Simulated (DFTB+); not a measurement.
Geometry relaxation, with input and output: CH$_{9}$N$_{2}$Si$_{2}$ (charge −1) (part 4 of 4)

CH$_{9}$N$_{2}$Si$_{2}$, charge −1; GFN1-xTB, R-SCC, dispersion built in (DFTB+ 25.1). The geometry comes from this level: GFN2-xTB.

Geometry of the input (Å):
```
C  -1.5514  1.2233  1.5777
Si 0.2687  0.8342  1.1221
N  0.5394  -0.6421  0.4056
Si 0.2903  -1.4399  -1.0383
N  1.2372  -0.8044  -2.4002
H  -2.1614  1.3288  0.6833
H  -1.6527  2.1401  2.1577
H  -1.9780  0.4137  2.1653
H  1.0020  0.8708  2.4244
H  0.7047  2.1061  0.4444
H  0.7030  -2.8689  -0.8505
H  -1.0559  -1.5204  -1.6840
H  1.7353  -1.5110  -2.9250
H  1.9188  -0.1303  -2.0824
```

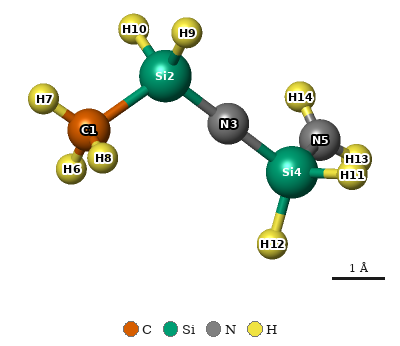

**Figure 1.** The geometry at step 41 of the log (ball-and-stick view, seen at a tilt; atoms are numbered from 1 in the order of the input).

## Trajectory as extended XYZ, continued
```
14
Properties=species:S:1:pos:R:3 step=38 energy=-474.28985
C    -1.6120    1.3074    1.7001
Si    0.2140    0.9042    1.1680
N     0.3057   -0.3025    0.0298
Si    0.3732   -1.5049   -1.1306
N     1.4939   -1.0650   -2.3881
H    -2.2620    1.4659    0.8297
H    -1.6826    2.2154    2.3112
H    -2.0724    0.5038    2.2896
H     0.8980    0.5958    2.4197
H     0.7644    2.1858    0.7265
H     0.8112   -2.7783   -0.5731
H    -0.9117   -1.7683   -1.7763
H     1.6983   -1.5740   -3.2305
H     1.9834   -0.1859   -2.3775
14
Properties=species:S:1:pos:R:3 step=41 energy=-474.29413
C    -1.6176    1.3205    1.7109
Si    0.2026    0.9023    1.1688
N     0.2952   -0.2799    0.0072
Si    0.3759   -1.5010   -1.1306
N     1.4829   -1.0646   -2.4118
H    -2.2742    1.4867    0.8475
H    -1.6920    2.2236    2.3304
H    -2.0753    0.5121    2.2953
H     0.8895    0.5733    2.4139
H     0.7617    2.1810    0.7454
H     0.8371   -2.7679   -0.5690
H    -0.9053   -1.7853   -1.7724
H     1.7108   -1.5929   -3.2358
H     2.0103   -0.2082   -2.4016
```

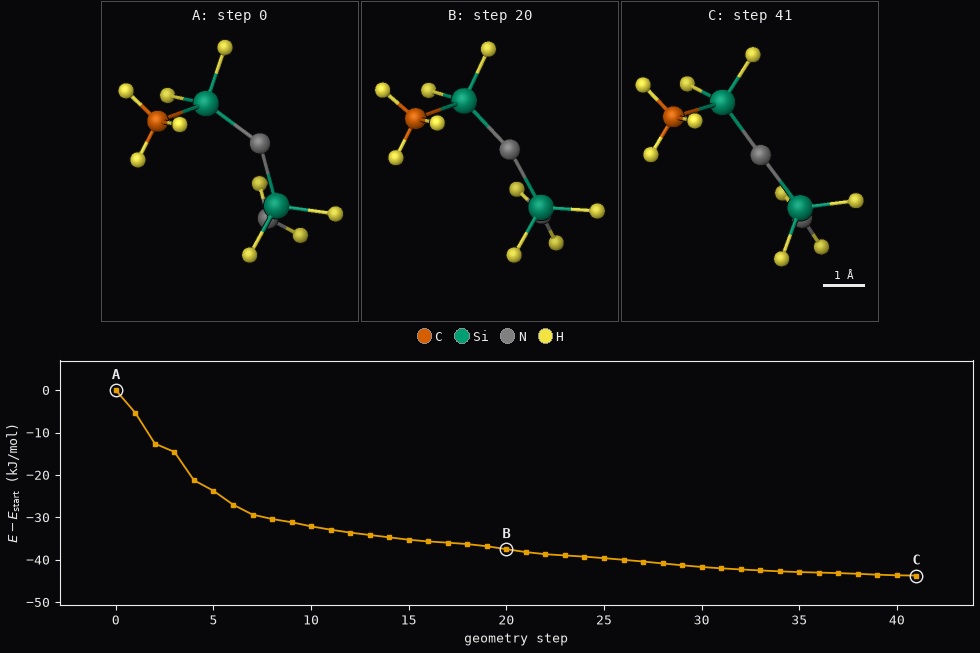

**Figure 2.** Frames of the relaxation (ball-and-stick view, seen at a tilt) above the curves, on which the letters mark them (steps are counted from 0).

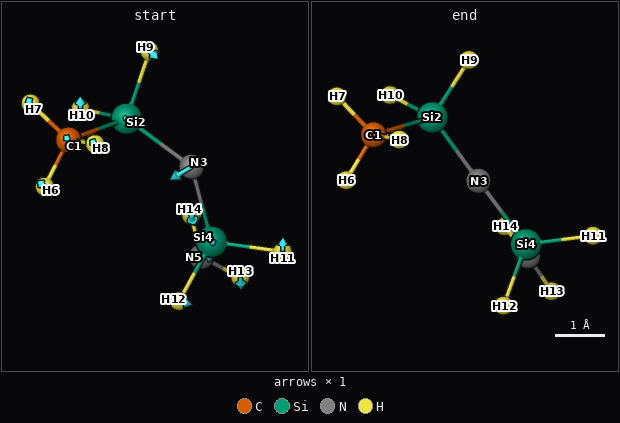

**Figure 3.** Before (left) and after (right) the relaxation, at one scale (ball-and-stick view, seen at a tilt). The teal arrows give the displacements, at true length. After 41 geometry steps the energy has fallen by 43.7 kJ/mol. The largest move after the best rigid fit is that of N3, 0.59 Å. By element the largest moves are N 0.59 Å, H 0.34 Å, C 0.18 Å, Si 0.14 Å. Among the contacts that change: Si2–H10 1.506 → 1.458 Å, Si2–H9 1.495 → 1.460 Å, C1–Si2 1.916 → 1.945 Å, Si4–N5 1.776 → 1.749 Å. Among the angles that change: Si2–N3–Si4 140.6° → 178.4°, Si4–N5–H13 114.2° → 127.8°, Si4–N5–H14 110.9° → 122.5°. (Atoms are counted from 1 in the order of the input.)

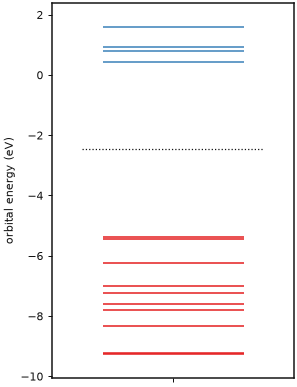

**Figure 4.** Orbital energies near the frontier; the dotted line parts filled from empty levels, and levels within 0.02 eV of each other stand side by side. Highest filled −5.38 eV, lowest empty 0.43 eV, 5.81 eV apart.

## Summary

- outcome: converged
- Mermin free energy: −17.429988 hartree
- basis functions: 48
- largest force: 0.052 eV/Å
- HOMO: −5.38 eV
- LUMO: 0.43 eV
- hardware: 1 thread of Intel Xeon @ 2.50GHz (Skylake/Cascade Lake), 32 GiB of memory available, shared host
- wall time: 1.8 s
- peak memory: 0.073 GiB

## Remarks

Settings noted for this run: optimiser.
